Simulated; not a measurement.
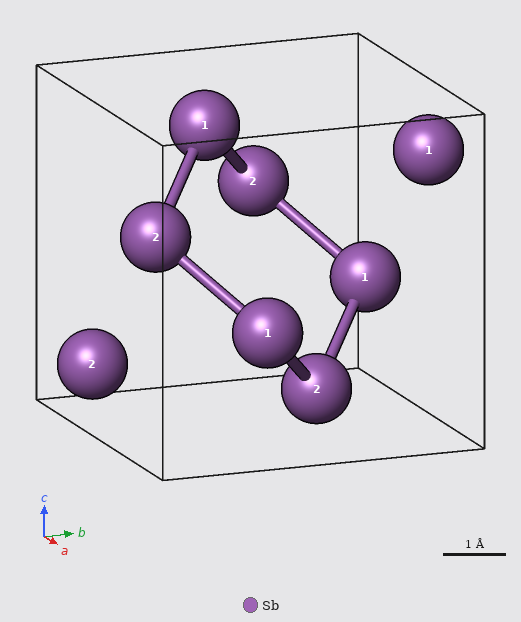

Fig. 1: The structure (ball-and-stick view of the cell 4 times as large as that of the calculation, set on its symmetry axes, seen slightly off an axis; atoms are numbered from 1 in the order of the input). An atom can appear more than once, as a periodic image.

## Sb: single-point calculation

The run: single-point calculation of Sb (Fd-3m, 2 atoms in the cell). Method and program: DFT, PBEsol, all-electron datasets made for the crystal.

### Input file
```yaml
crystal:
  lattice:
    - [0.0, 2.8137602788, 2.8137602788]
    - [2.8137602788, 0.0, 2.8137602788]
    - [2.8137602788, 2.8137602788, 0.0]
  atoms:
    - { symbol: Sb, position: [-0.125, -0.125, -0.125] }
    - { symbol: Sb, position: [0.125, 0.125, 0.125] }
kpoints:
  mp_grid: { grid: [10, 10, 10] }
scf:
  occupations: { method: tetrahedron }
hamiltonian:
  xc: pbesol
  pseudopotentials: { kind: all_electron, datasets: crystal }
output:
  forces: true
  stress: true
  eigenvalues: true
accuracy: high
```

Command:
```bash
dft run input.yaml --threads 1 --pin off --max-ram 2048MiB --backend cpu --events-out ev --progress --plain --runs-dir out
```

### The program's output
```
Error: hamiltonian.pseudopotentials.datasets: crystal, beside a feature not held to (accuracy, as the run sets its own cutoffs) — the datasets of this kind: all_electron run are made for its crystal, and no such run has been held to what stands beside, or a reason given rules it out; change each as told or leave it out, or set another kind (and leave the keys of all_electron out)
```

### What the run reported

- outcome: refused by the program
- space group (tolerance 0.01 Å): Fd-3m (227)
- hardware: 1 thread of Intel Xeon (Sapphire Rapids), 64 GiB of memory available, shared host

Settings chosen away from the usual ones: scf.occupations.width = null, scf.occupations.method = "tetrahedron", accuracy = "high". The program refused the input: “hamiltonian.pseudopotentials.datasets: crystal, beside a feature not held to (accuracy, as the run sets its own cutoffs) — the datasets of this kind: all_electron run are made for its crystal, and no such run has been held to what stands beside, or a reason given rules it out …”

The run behind this (2 atoms in its input) lasted 0.03 s of wall time on one thread of Intel Xeon Platinum 8488C (Sapphire Rapids). The machine was shared, and the program was a development build.
